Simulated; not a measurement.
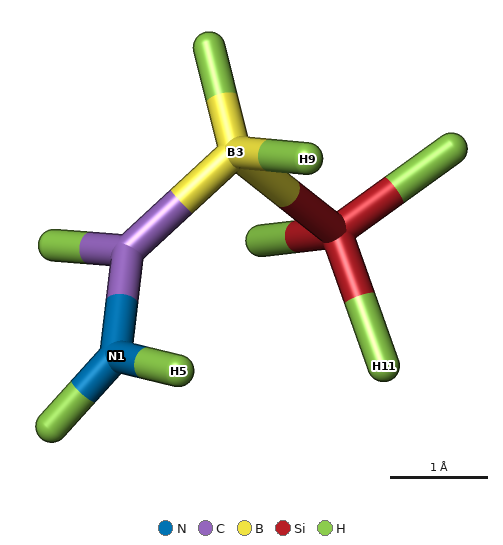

The structure as given in the input (stick view, seen at a tilt; atoms are numbered from 1 in the order of the input).

## Molecular dynamics of CH8BNSi

- system: CH8BNSi
- method: RKS r2SCAN, rpa/6-31G*

The geometry comes from this level: PBE0-D4/def2-TZVP.

Input file:
```yaml
crystal:
  periodic: [false, false, false]
  atoms:
    - {symbol: N, position_ang: [-1.920194, 0.098316, 0.187514]}
    - {symbol: C, position_ang: [-0.791750, 0.709438, -0.125763]}
    - {symbol: B, position_ang: [0.478369, 0.726490, 0.689743]}
    - {symbol: Si, position_ang: [1.351756, -0.775008, -0.411457]}
    - {symbol: H, position_ang: [-2.006770, -0.351698, 1.085079]}
    - {symbol: H, position_ang: [-2.675257, -0.020493, -0.466039]}
    - {symbol: H, position_ang: [1.233543, 1.633154, 0.434263]}
    - {symbol: H, position_ang: [-0.824559, 1.163767, -1.117507]}
    - {symbol: H, position_ang: [0.408226, 0.301086, 1.819511]}
    - {symbol: H, position_ang: [2.733936, -0.976509, 0.105561]}
    - {symbol: H, position_ang: [0.626066, -2.076576, -0.293942]}
    - {symbol: H, position_ang: [1.463635, -0.487066, -1.872864]}
basis:
  gaussian: {orbitals: "6-31G*"}
hamiltonian: {xc: {name: r2SCAN}}
correlation: {method: rpa}
md: {timestep: 1 fs, n_steps: 50, ensemble: nvt_langevin, temperature: 700, initial_velocities: maxwell_boltzmann, friction: 0.01, seed: 603}
```

Hardware: 2 threads of Arm Neoverse V1, 23 GiB of memory available, shared host.

Launch command:
```bash
dft run in.yaml --threads 2 --pin off --events-out ev --progress --plain --max-ram 4352MiB
```

Log:
```
Error: forces are implemented only for Hartree–Fock and Kohn–Sham states of molecules, for MP2, coupled cluster and FCI on these and for active spaces without a correction or with SC-NEVPT2: ask for no forces
```

What the run reported:

- outcome: refused by the program

Diagnosis:

The program refused the input: “forces are implemented only for Hartree–Fock and Kohn–Sham states of molecules, for MP2, coupled cluster and FCI on these and for active spaces without a correction or with SC-NEVPT2: ask for no forces”

Time and hardware: the run behind this (12 atoms in its input) lasted 0.05 s of wall time on 2 threads of Arm Neoverse V1. The machine was shared, and the program was a development build.
